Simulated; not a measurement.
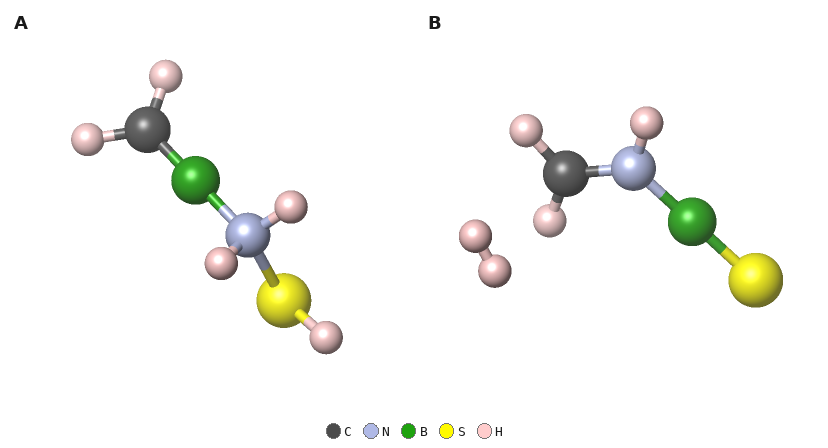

2 stationary structures of one formula. State: charge +1, singlet. Geometries: PBE0-D4/def2-TZVP. Electronic energies: r2SCAN-D4/def2-TZVPP, without zero-point energy. No frequency run is at hand to confirm each as a minimum. Each is one conformer, not always the lowest.

Which is lowest in energy, and by how much?

B is lowest; A lies 154.0 kJ/mol above it.

Of two timed runs behind this (r2SCAN-D4/def2-TZVPP; inputs of 9 atoms), the shorter took 4.2 s of wall time and the longer 4.5 s, on 2 threads of Arm Neoverse V1. The hosts were shared, and the program was a development build.
